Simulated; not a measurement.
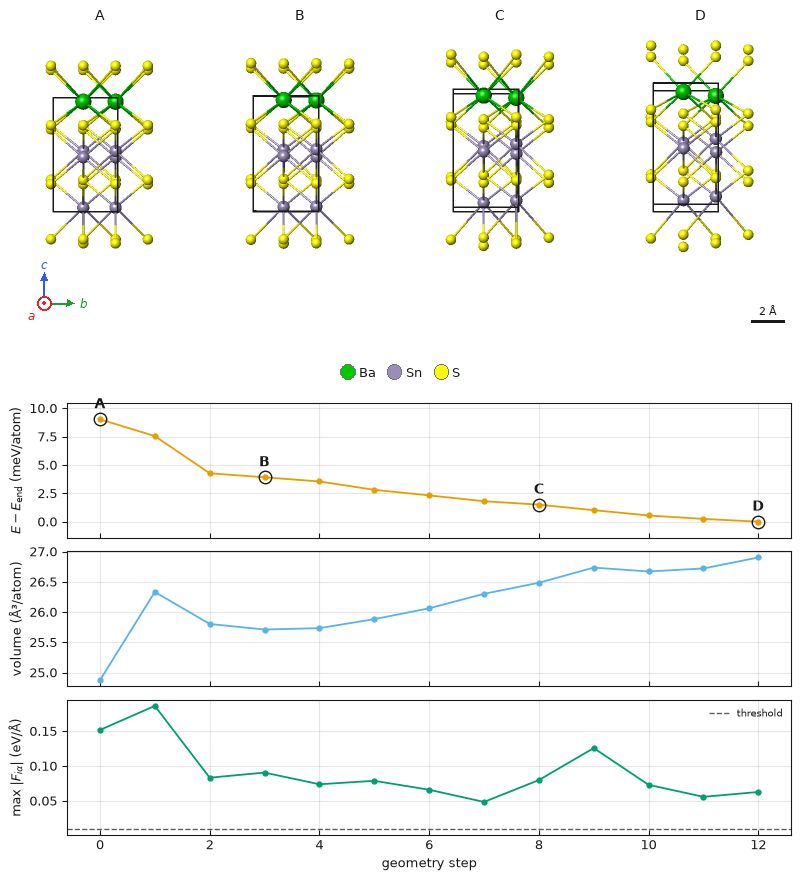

Frames of a relaxation of crystalline BaSn3S4 (built on the NaCu3O4-1 type type), marked on the history of the run. The picture is a ball-and-stick view of the conventional cell (2 times the calculation's cell), seen along the a axis. Lengths and directions refer to the drawn axes.

All numbers below come from an electronic-structure code, DFT, r2SCAN+rVV10, plane waves, PAW. Set-up: plane-wave cutoff 500 eV; k-point mesh 6 × 4 × 4; occupations fermi dirac; smearing width 0.03 eV; no spin polarisation; cell and atoms relaxed; force threshold 0.01 eV/Å; at most 120 steps.

**What happens along the run?**

The run was cut off at its time limit before the relaxation converged, so the last structure is only a point on the way. The energy falls by 9.0 meV per atom in 12 geometry steps. Largest force component: 0.15 eV/Å at the start, 0.063 eV/Å at the end. The pressure goes from 1.31 to 0.10 GPa. The atom that moves furthest relative to the cell is the Ba atom (0.36 Å along [−1 0 −2]). Largest moves by element: Ba 0.36 Å, Sn 0.34 Å, S 0.27 Å. The volume changes by +8.2 %, with a 13.963 → 14.069 Å (+0.8 %), b 4.016 → 4.034 Å (+0.4 %), c 7.369 → 7.731 Å (+4.9 %), β 105.6° → 101.2°. Some distances before and after: Ba–S 3.811 → 4.496 Å, S–Sn 2.836 → 3.438 Å, Ba–Sn 3.443 → 3.799 Å, S–Sn 3.148 → 3.420 Å. Bond angles that change, for instance: S–Ba–S 166.3° → 152.9°, S–Ba–S 118.4° → 128.0°, S–Ba–S 71.2° → 79.4°. The space group stays P1 (No. 1). From step 0 to 3: Sn and S atoms move most (0.04 Å), volume +3.4 %, energy −5.1 meV per atom. From step 3 to 8: a Sn atom moves most (0.20 Å), volume +3.0 %, energy −2.4 meV per atom. From step 8 to 12: the Ba atom moves most (0.19 Å), volume +1.6 %, energy −1.5 meV per atom.

```csv
step,"E − E(0), meV/atom","largest force component, eV/Å","pressure, GPa","volume, Å³/atom"
0,0.00,0.1517,1.31,24.871
1,-1.47,0.1862,-1.06,26.332
2,-4.75,0.0832,-0.20,25.803
3,-5.11,0.0905,0.00,25.711
4,-5.48,0.0737,0.13,25.734
5,-6.22,0.0787,0.26,25.882
6,-6.71,0.0659,0.18,26.062
7,-7.22,0.0484,0.00,26.301
8,-7.52,0.0798,-0.17,26.484
9,-8.01,0.1257,-0.04,26.735
10,-8.48,0.0729,-0.01,26.670
11,-8.78,0.0557,0.13,26.721
12,-9.02,0.0627,0.10,26.902
```

The r2SCAN+rVV10 relaxation behind this (8 atoms in its input) was stopped at its time limit after 7.6 min of wall time on 4 threads of Arm Neoverse V1, with a peak memory of 1.3 GiB. The command was `dft run input.yaml --threads 4 --pin off --max-ram 4608MiB --backend cpu --events-out ev --progress --plain --runs-dir out`. The host was shared with other jobs. The program was a development build.
